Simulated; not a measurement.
Nudged elastic band, with input and output: SnH4O3 (part 1 of 2)

System: SnH4O3.
Method: RKS PBE/def2-SVPD.

The run did not end well. It belongs to a series of runs on one base structure; here: band between the two ends.

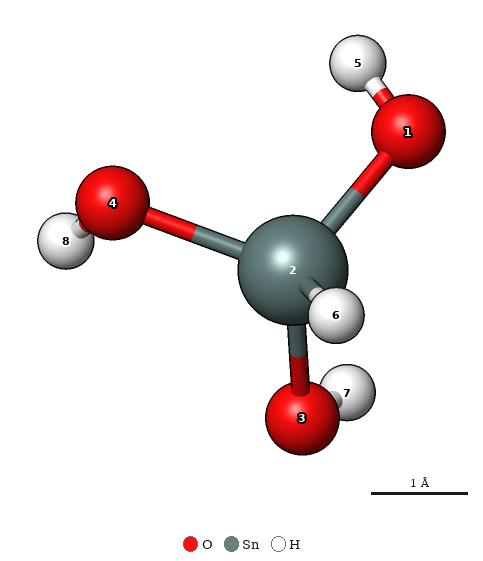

Fig. 1: The structure as given in the input (ball-and-stick view, seen at a tilt; atoms are numbered from 1 in the order of the input). Sticks mark near contacts. Bond lengths as drawn: H–O 0.98 Å, H–Sn 1.71 Å and O–Sn 2.01 Å.

**What the run reported**

- outcome: not converged
- highest image above the start (band not converged): 1.410 eV
- highest image above the end: 2.548 eV
- hardware: 2 threads of Arm Neoverse V1, 24 GiB of memory available, shared host
- wall time: 22 min (CPU time 42 min)
- peak memory: 0.17 GiB

**What went wrong**

The run did not converge: “NEB band did not converge after 60 iterations: max|band force component| = 1.31e-1 eV/Å (threshold 3.0e-2); raise `neb.max_iterations` in a new run, which can start from the last band evaluated (`neb.initial_path`, with `crystal.atoms` and `neb.final_atoms` set to its first and last images), add images, or start from endpoints closer to local minima …” Its last values aren't those of a finished run.

**The input**
```yaml
crystal:
  periodic: [false, false, false]
  atoms:
    - { symbol: O, position_ang: [-0.460744, 1.469211, -1.072059] }
    - { symbol: Sn, position_ang: [-0.003748, 0.30475, 0.506955] }
    - { symbol: O, position_ang: [1.822089, -0.47858, 0.173761] }
    - { symbol: O, position_ang: [-1.318975, -1.220698, 0.538946] }
    - { symbol: H, position_ang: [-1.107573, 1.018879, -1.646815] }
    - { symbol: H, position_ang: [-0.045246, 1.193903, 1.968015] }
    - { symbol: H, position_ang: [2.099388, -0.306043, -0.745427] }
    - { symbol: H, position_ang: [-0.893089, -2.038622, 0.220825] }
basis:
  gaussian: { orbitals: def2-SVPD }
hamiltonian:
  xc: pbe
neb:
  order_check: false
  images: 9
  f_tol: 0.03
  max_iterations: 60
  final_atoms:
    - { symbol: O, position_ang: [-0.61662985, 1.31374364, -0.83000415] }
    - { symbol: Sn, position_ang: [-0.3856951, -0.07701586, 1.26480112] }
    - { symbol: O, position_ang: [1.44880152, 0.2464548, 0.29352124] }
    - { symbol: O, position_ang: [-0.50584711, -1.88981285, 0.30303755] }
    - { symbol: H, position_ang: [-0.70558099, 2.28085265, -0.75721847] }
    - { symbol: H, position_ang: [0.36925093, 1.10491233, -0.77621642] }
    - { symbol: H, position_ang: [1.76419602, -0.5973145, -0.08409793] }
    - { symbol: H, position_ang: [-1.27639342, -2.4390202, 0.53037806] }
  initial_path:
    images:
      - { positions_ang: [[-0.460744, 1.469211, -1.072059], [-0.003748, 0.30475, 0.506955], [1.822089, -0.47858, 0.173761], [-1.318975, -1.220698, 0.538946], [-1.107573, 1.018879, -1.646815], [-0.045246, 1.193903, 1.968015], [2.099388, -0.306043, -0.745427], [-0.893089, -2.038622, 0.220825]] }
      - { positions_ang: [[-0.48896504, 1.49269128, -1.02028242], [-0.00451352, 0.26906539, 0.46517444], [1.82916636, -0.43247225, 0.10835196], [-1.26079945, -1.27039996, 0.41933044], [-1.204197, 1.16593728, -1.42958249], [-0.04131776, 1.23436133, 1.6348977], [2.10896013, -0.45168969, -0.51051629], [-0.84623172, -2.06469338, 0.27682766]] }
      - { positions_ang: [[-0.51718609, 1.51617157, -0.96850583], [-0.00527903, 0.23338077, 0.42339388], [1.83624372, -0.3863645, 0.04294291], [-1.2026239, -1.32010191, 0.29971488], [-1.300821, 1.31299555, -1.21234999], [-0.03738951, 1.27481965, 1.3017804], [2.11853225, -0.59733638, -0.27560557], [-0.79937444, -2.09076476, 0.33283032]] }
      - { positions_ang: [[-0.54540713, 1.53965185, -0.91672925], [-0.00604455, 0.19769616, 0.38161332], [1.84332107, -0.34025675, -0.02246613], [-1.14444835, -1.36980387, 0.18009931], [-1.397445, 1.46005383, -0.99511748], [-0.03346127, 1.31527798, 0.9686631], [2.12810438, -0.74298307, -0.04069486], [-0.75251717, -2.11683613, 0.38883298]] }
      - { positions_ang: [[-0.57362817, 1.56313213, -0.86495266], [-0.00681006, 0.16201155, 0.33983276], [1.85039843, -0.294149, -0.08787518], [-1.0862728, -1.41950583, 0.06048375], [-1.49406899, 1.6071121, -0.77788498], [-0.02953302, 1.35573631, 0.6355458], [2.13767651, -0.88862976, 0.19421586], [-0.70565989, -2.14290751, 0.44483564]] }
      - { positions_ang: [[-0.60184921, 1.58661242, -0.81317608], [-0.00757558, 0.12632694, 0.2980522], [1.85747579, -0.24804125, -0.15328422], [-1.02809726, -1.46920779, -0.05913181], [-1.59069299, 1.75417038, -0.56065247], [-0.02560478, 1.39619463, 0.3024285], [2.14724864, -1.03427644, 0.42912657], [-0.65880261, -2.16897889, 0.50083831]] }
      - { positions_ang: [[-0.60480534, 1.53203866, -0.81654169], [-0.08319948, 0.08565838, 0.49140199], [1.77574094, -0.14914204, -0.06392313], [-0.92364723, -1.5533288, 0.01330206], [-1.41367059, 1.85950684, -0.59996567], [0.05336637, 1.33793817, 0.08669952], [2.07063811, -0.94688406, 0.32648167], [-0.78232077, -2.22298715, 0.50674626]] }
      - { positions_ang: [[-0.60776147, 1.47746491, -0.81990731], [-0.15882339, 0.04498982, 0.68475177], [1.69400608, -0.05024283, 0.02543796], [-0.8191972, -1.63744981, 0.08573594], [-1.23664819, 1.96484329, -0.63927887], [0.13233751, 1.27968171, -0.12902947], [1.99402759, -0.85949167, 0.22383677], [-0.90583894, -2.27699541, 0.51265421]] }
      - { positions_ang: [[-0.6107176, 1.42289115, -0.82327292], [-0.23444729, 0.00432126, 0.87810155], [1.61227123, 0.04865638, 0.11479905], [-0.71474717, -1.72157083, 0.15816981], [-1.05962579, 2.07017974, -0.67859207], [0.21130865, 1.22142525, -0.34475845], [1.91741706, -0.77209928, 0.12119187], [-1.0293571, -2.33100367, 0.51856216]] }
      - { positions_ang: [[-0.61367372, 1.36831739, -0.82663854], [-0.3100712, -0.0363473, 1.07145134], [1.53053638, 0.14755559, 0.20416014], [-0.61029714, -1.80569184, 0.23060368], [-0.88260339, 2.1755162, -0.71790527], [0.29027979, 1.16316879, -0.56048743], [1.84080654, -0.68470689, 0.01854697], [-1.15287526, -2.38501194, 0.52447011]] }
      - { positions_ang: [[-0.61662985, 1.31374364, -0.83000415], [-0.3856951, -0.07701586, 1.26480112], [1.44880152, 0.2464548, 0.29352124], [-0.50584711, -1.88981285, 0.30303755], [-0.70558099, 2.28085265, -0.75721847], [0.36925093, 1.10491233, -0.77621642], [1.76419602, -0.5973145, -0.08409793], [-1.27639342, -2.4390202, 0.53037806]] }
```

Launched with:
```bash
dft run input.yaml --threads 2 --pin off --max-ram 3072MiB --backend cpu --events-out ev --progress --plain --runs-dir out
```

**Log**
```
Engine: dft, aarch64-unknown-linux-gnu
Functional definition: PBE
  parameter kappa = 0.804
  parameter beta = 0.06672455060314922
  exchange = pbe_x(kappa = kappa, mu = beta*pi^2/3)
  correlation = pbe_c(beta = beta)
1164 factors; their error is unknown
mean field evaluation 1: about -12008.0484 eV, gradient 1.0e2 eV
mean field evaluation 2: about -11852.9418 eV, gradient 2.6e2 eV
mean field evaluation 4: about -12027.5225 eV, gradient 1.1e1 eV
mean field evaluation 8: about -12028.0474 eV, gradient 1.3e-1 eV
mean field evaluation 16: about -12028.0120 eV, gradient 2.3e-3 eV
mean field -12028.01199265 eV, -442.0212878507 hartree, gradient 2.2e-5 eV, S^2 0.000000; 0 other end points of the search recorded, 0 dependent functions left out
the calculation of the forces begins
reference -12028.01204219 eV, -442.0212896711 hartree; 25, 25 occupied and 108, 108 virtual orbitals, 1164 factors
1164 factors; their error is unknown
mean field evaluation 32: about -12029.1500 eV, gradient 5.0e-2 eV
mean field -12029.14999448 eV, -442.0631086465 hartree, gradient 4.4e-5 eV, S^2 0.000000; 0 other end points of the search recorded, 0 dependent functions left out
[... from here on the field's lines of each further geometry are left out, up to the last ...]
NEB iter   1: max|band force component| = 1.451e2 eV/Å  barrier→ = 29.5470 eV  barrier← = 30.6850 eV  Δτ_max = 0.1987 Å  (324 SCF iters)
NEB iter   2: max|band force component| = 3.449e1 eV/Å  barrier→ = 8.1436 eV  barrier← = 9.2816 eV  Δτ_max = 0.2000 Å  (330 SCF iters)
NEB iter   3: max|band force component| = 2.255e1 eV/Å  barrier→ = 3.8659 eV  barrier← = 5.0039 eV  Δτ_max = 0.2000 Å  (332 SCF iters)
NEB iter   4: max|band force component| = 1.124e1 eV/Å  barrier→ = 1.5765 eV  barrier← = 2.7145 eV  Δτ_max = 0.2000 Å  (323 SCF iters)
NEB iter   5: max|band force component| = 5.680e0 eV/Å  barrier→ = 1.2729 eV  barrier← = 2.4109 eV  Δτ_max = 0.1988 Å  (322 SCF iters)
NEB iter   6: max|band force component| = 1.403e1 eV/Å  barrier→ = 1.3067 eV  barrier← = 2.4447 eV  Δτ_max = 0.1027 Å  (325 SCF iters)
NEB iter   7: max|band force component| = 3.452e0 eV/Å  barrier→ = 0.9630 eV  barrier← = 2.1010 eV  Δτ_max = 0.2000 Å  (302 SCF iters)
NEB iter   8: max|band force component| = 1.488e0 eV/Å  barrier→ = 1.1648 eV  barrier← = 2.3028 eV  Δτ_max = 0.2000 Å  (321 SCF iters)
NEB iter   9: max|band force component| = 8.575e0 eV/Å  barrier→ = 1.4670 eV  barrier← = 2.6050 eV  Δτ_max = 0.1006 Å  (311 SCF iters)
NEB iter  10: max|band force component| = 1.272e0 eV/Å  barrier→ = 1.5037 eV  barrier← = 2.6417 eV  Δτ_max = 0.2000 Å  (293 SCF iters)
NEB iter  11: max|band force component| = 1.649e0 eV/Å  barrier→ = 1.4703 eV  barrier← = 2.6083 eV  Δτ_max = 0.1023 Å  (334 SCF iters)
NEB iter  12: max|band force component| = 3.240e0 eV/Å  barrier→ = 1.2933 eV  barrier← = 2.4313 eV  Δτ_max = 0.0502 Å  (297 SCF iters)
NEB iter  13: max|band force component| = 8.874e-1 eV/Å  barrier→ = 1.2027 eV  barrier← = 2.3407 eV  Δτ_max = 0.1023 Å  (285 SCF iters)
NEB iter  14: max|band force component| = 5.206e-1 eV/Å  barrier→ = 0.8669 eV  barrier← = 2.0049 eV  Δτ_max = 0.2000 Å  (285 SCF iters)
NEB iter  15: max|band force component| = 4.308e0 eV/Å  barrier→ = 0.7668 eV  barrier← = 1.9048 eV  Δτ_max = 0.1020 Å  (311 SCF iters)
NEB iter  16: max|band force component| = 2.087e0 eV/Å  barrier→ = 0.8296 eV  barrier← = 1.9676 eV  Δτ_max = 0.2000 Å  (284 SCF iters)
NEB iter  17: max|band force component| = 1.365e0 eV/Å  barrier→ = 1.0192 eV  barrier← = 2.1572 eV  Δτ_max = 0.2000 Å  (312 SCF iters)
NEB iter  18: max|band force component| = 7.963e-1 eV/Å  barrier→ = 1.2626 eV  barrier← = 2.4006 eV  Δτ_max = 0.1996 Å  (324 SCF iters)
NEB iter  19: max|band force component| = 1.223e0 eV/Å  barrier→ = 1.5461 eV  barrier← = 2.6841 eV  Δτ_max = 0.0997 Å  (333 SCF iters)
NEB iter  20: max|band force component| = 1.193e0 eV/Å  barrier→ = 1.5159 eV  barrier← = 2.6539 eV  Δτ_max = 0.1001 Å  (284 SCF iters)
NEB iter  21: max|band force component| = 1.541e0 eV/Å  barrier→ = 1.3439 eV  barrier← = 2.4819 eV  Δτ_max = 0.1992 Å  (290 SCF iters)
NEB iter  22: max|band force component| = 2.106e0 eV/Å  barrier→ = 0.9198 eV  barrier← = 2.0578 eV  Δτ_max = 0.1971 Å  (318 SCF iters)
NEB iter  23: max|band force component| = 1.161e0 eV/Å  barrier→ = 1.1161 eV  barrier← = 2.2541 eV  Δτ_max = 0.1999 Å  (310 SCF iters)
NEB iter  24: max|band force component| = 4.584e0 eV/Å  barrier→ = 1.3847 eV  barrier← = 2.5227 eV  Δτ_max = 0.0996 Å  (317 SCF iters)
NEB iter  25: max|band force component| = 7.278e-1 eV/Å  barrier→ = 1.4118 eV  barrier← = 2.5498 eV  Δτ_max = 0.2000 Å  (293 SCF iters)
NEB iter  26: max|band force component| = 8.054e-1 eV/Å  barrier→ = 1.2843 eV  barrier← = 2.4223 eV  Δτ_max = 0.1014 Å  (315 SCF iters)
NEB iter  27: max|band force component| = 5.739e-1 eV/Å  barrier→ = 1.1191 eV  barrier← = 2.2571 eV  Δτ_max = 0.1006 Å  (297 SCF iters)
NEB iter  28: max|band force component| = 7.631e-1 eV/Å  barrier→ = 1.0104 eV  barrier← = 2.1484 eV  Δτ_max = 0.0990 Å  (281 SCF iters)
NEB iter  29: max|band force component| = 6.677e-1 eV/Å  barrier→ = 0.8420 eV  barrier← = 1.9800 eV  Δτ_max = 0.1000 Å  (288 SCF iters)
NEB iter  30: max|band force component| = 8.256e-1 eV/Å  barrier→ = 0.7021 eV  barrier← = 1.8401 eV  Δτ_max = 0.0990 Å  (286 SCF iters)
NEB iter  31: max|band force component| = 6.578e-1 eV/Å  barrier→ = 0.5438 eV  barrier← = 1.6818 eV  CI = image 2  Δτ_max = 0.1996 Å  (290 SCF iters)
NEB iter  32: max|band force component| = 7.896e-1 eV/Å  barrier→ = 0.9174 eV  barrier← = 2.0554 eV  CI = image 2  Δτ_max = 0.1976 Å  (297 SCF iters)
NEB iter  33: max|band force component| = 8.917e-1 eV/Å  barrier→ = 0.9791 eV  barrier← = 2.1171 eV  CI = image 2  Δτ_max = 0.1959 Å  (305 SCF iters)
NEB iter  34: max|band force component| = 1.057e0 eV/Å  barrier→ = 1.0096 eV  barrier← = 2.1476 eV  CI = image 2  Δτ_max = 0.2000 Å  (306 SCF iters)
NEB iter  35: max|band force component| = 1.218e0 eV/Å  barrier→ = 1.0454 eV  barrier← = 2.1834 eV  CI = image 2  Δτ_max = 0.2000 Å  (302 SCF iters)
NEB iter  36: max|band force component| = 1.380e0 eV/Å  barrier→ = 1.2252 eV  barrier← = 2.3632 eV  CI = image 2  Δτ_max = 0.1979 Å  (307 SCF iters)
NEB iter  37: max|band force component| = 1.538e0 eV/Å  barrier→ = 1.4247 eV  barrier← = 2.5627 eV  CI = image 2  Δτ_max = 0.1960 Å  (315 SCF iters)
NEB iter  38: max|band force component| = 1.153e0 eV/Å  barrier→ = 1.5675 eV  barrier← = 2.7055 eV  CI = image 2  Δτ_max = 0.1992 Å  (316 SCF iters)
NEB iter  39: max|band force component| = 6.856e-1 eV/Å  barrier→ = 1.5129 eV  barrier← = 2.6509 eV  CI = image 2  Δτ_max = 0.1475 Å  (296 SCF iters)
NEB iter  40: max|band force component| = 5.492e-1 eV/Å  barrier→ = 1.4768 eV  barrier← = 2.6148 eV  CI = image 2  Δτ_max = 0.1398 Å  (298 SCF iters)
NEB iter  41: max|band force component| = 1.307e-1 eV/Å  barrier→ = 1.4553 eV  barrier← = 2.5933 eV  CI = image 2  Δτ_max = 0.1990 Å  (278 SCF iters)
NEB iter  42: max|band force component| = 5.641e-1 eV/Å  barrier→ = 1.4517 eV  barrier← = 2.5897 eV  CI = image 2  Δτ_max = 0.1016 Å  (280 SCF iters)
NEB iter  43: max|band force component| = 1.501e-1 eV/Å  barrier→ = 1.4470 eV  barrier← = 2.5850 eV  CI = image 2  Δτ_max = 0.1969 Å  (285 SCF iters)
NEB iter  44: max|band force component| = 5.043e-1 eV/Å  barrier→ = 1.4449 eV  barrier← = 2.5829 eV  CI = image 2  Δτ_max = 0.0999 Å  (297 SCF iters)
NEB iter  45: max|band force component| = 1.123e-1 eV/Å  barrier→ = 1.4436 eV  barrier← = 2.5816 eV  CI = image 2  Δτ_max = 0.1677 Å  (282 SCF iters)
NEB iter  46: max|band force component| = 3.083e-1 eV/Å  barrier→ = 1.4427 eV  barrier← = 2.5807 eV  CI = image 2  Δτ_max = 0.0844 Å  (277 SCF iters)
NEB iter  47: max|band force component| = 7.159e-2 eV/Å  barrier→ = 1.4419 eV  barrier← = 2.5799 eV  CI = image 2  Δτ_max = 0.1681 Å  (266 SCF iters)
NEB iter  48: max|band force component| = 4.363e-1 eV/Å  barrier→ = 1.4411 eV  barrier← = 2.5791 eV  CI = image 2  Δτ_max = 0.0847 Å  (290 SCF iters)
NEB iter  49: max|band force component| = 5.349e-1 eV/Å  barrier→ = 1.4407 eV  barrier← = 2.5787 eV  CI = image 2  Δτ_max = 0.0429 Å  (289 SCF iters)
NEB iter  50: max|band force component| = 1.323e-1 eV/Å  barrier→ = 1.4403 eV  barrier← = 2.5783 eV  CI = image 2  Δτ_max = 0.0840 Å  (289 SCF iters)
NEB iter  51: max|band force component| = 7.986e-2 eV/Å  barrier→ = 1.4399 eV  barrier← = 2.5779 eV  CI = image 2  Δτ_max = 0.0847 Å  (287 SCF iters)
NEB iter  52: max|band force component| = 1.019e-1 eV/Å  barrier→ = 1.4395 eV  barrier← = 2.5775 eV  CI = image 2  Δτ_max = 0.0427 Å  (287 SCF iters)
NEB iter  53: max|band force component| = 1.116e-1 eV/Å  barrier→ = 1.4388 eV  barrier← = 2.5768 eV  CI = image 2  Δτ_max = 0.0423 Å  (286 SCF iters)
NEB iter  54: max|band force component| = 1.170e-1 eV/Å  barrier→ = 1.4380 eV  barrier← = 2.5760 eV  CI = image 2  Δτ_max = 0.0423 Å  (281 SCF iters)
NEB iter  55: max|band force component| = 1.233e-1 eV/Å  barrier→ = 1.4369 eV  barrier← = 2.5749 eV  CI = image 2  Δτ_max = 0.0847 Å  (280 SCF iters)
NEB iter  56: max|band force component| = 9.974e-2 eV/Å  barrier→ = 1.4342 eV  barrier← = 2.5722 eV  CI = image 2  Δτ_max = 0.0848 Å  (290 SCF iters)
NEB iter  57: max|band force component| = 2.537e-1 eV/Å  barrier→ = 1.4296 eV  barrier← = 2.5676 eV  CI = image 2  Δτ_max = 0.0421 Å  (291 SCF iters)
NEB iter  58: max|band force component| = 5.806e-2 eV/Å  barrier→ = 1.4265 eV  barrier← = 2.5645 eV  CI = image 2  Δτ_max = 0.0846 Å  (279 SCF iters)
NEB iter  59: max|band force component| = 7.735e-2 eV/Å  barrier→ = 1.4192 eV  barrier← = 2.5572 eV  CI = image 2  Δτ_max = 0.0846 Å  (288 SCF iters)
the calculation of the forces begins
reference -12029.20445279 eV, -442.0651099524 hartree; 25, 25 occupied and 108, 108 virtual orbitals, 1164 factors
these checks for a lower state are left out or cut short: starts, cluster_reference, orbital_swaps, neighbouring_geometries, increment
1164 factors; their error is unknown
mean field -12029.17462065 eV, -442.0640136413 hartree, gradient 1.1e-5 eV, S^2 0.000000; 0 other end points of the search recorded, 0 dependent functions left out
the calculation of the forces begins
reference -12029.17466725 eV, -442.0640153540 hartree; 25, 25 occupied and 108, 108 virtual orbitals, 1164 factors
NEB iter  60: max|band force component| = 1.313e-1 eV/Å  barrier→ = 1.4104 eV  barrier← = 2.5484 eV  CI = image 2  Δτ_max = 0.0424 Å  (281 SCF iters)
```
